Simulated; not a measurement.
**GeP₂O: single-point calculation**

- system: GeP₂O, SMILES [O]=[Ge].P#P
- method: LC-wPBE/6-31G*, RKS

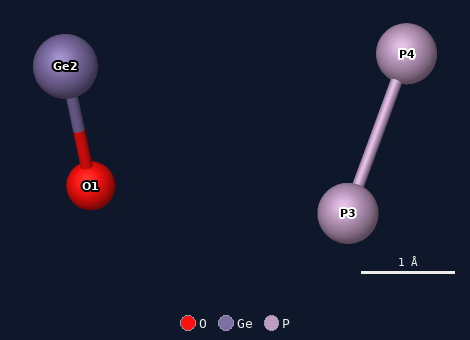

Fig. 1: The structure (ball-and-stick view, seen on its broad side; atoms are numbered from 1 in the order of the input). Sticks mark near contacts. Bond lengths as drawn: Ge–O 1.58 Å and P–P 1.89 Å.

Key numbers:

| quantity | value |
| --- | --- |
| outcome | converged |
| total energy | −2834.021100 hartree |
| basis functions | 88 |
| SCF solution under orbital rotations | stable |
| hardware | 1 thread of Intel Xeon @ 2.50GHz (Skylake/Cascade Lake), 189 GiB of memory available, shared host |
| wall time | 7.8 s |
| peak memory | 0.15 GiB |

Input:
```yaml
basis:
  gaussian:
    orbitals: "6-31G*"
crystal:
  periodic: [false, false, false]
  atoms:
    - {symbol: O, position_ang: [0.000000, 0.000000, -0.788240]}
    - {symbol: Ge, position_ang: [0.000000, 0.000000, 0.788240]}
    - {symbol: P, position_ang: [-2.784190, 0.120970, -1.293330]}
    - {symbol: P, position_ang: [-3.424270, -1.304770, -0.224430]}
hamiltonian:
  xc: {name: LC-wPBE}
```

Launch command:
```bash
dft run input.yaml --threads 1 --pin off --max-ram 2610MiB --events-out events.jsonl --progress --plain --runs-dir runs
```

The program's output:
```
Functional definition: LC-wPBE
  name "LC-wPBE"
  parameter omega = 0.4/bohr
  exchange = pbe_x_sr(omega) + exact_x_lr(omega)
  correlation = pbe_c
902 factors; their error is unknown
247 factors; integrals over basis functions are off by at most 2.7e-5 eV
mean field evaluation 1: about -77109.6091 eV, gradient 6.3e1 eV
mean field evaluation 2: about -77074.9931 eV, gradient 1.4e2 eV
mean field evaluation 4: about -77117.6212 eV, gradient 4.2e0 eV
mean field evaluation 8: about -77117.6756 eV, gradient 1.4e-1 eV
mean field evaluation 16: about -77117.6428 eV, gradient 4.6e-4 eV
mean field -77117.64277660 eV, -2834.0210998243 hartree, gradient 1.6e-5 eV, S^2 0.000000; 0 other end points of the search recorded, 0 dependent functions left out
reference -77117.64277660 eV, -2834.0210998245 hartree; 35, 35 occupied and 53, 53 virtual orbitals, 902 factors
Total energy: -77117.64277660 eV, -2834.0210998245 hartree
```
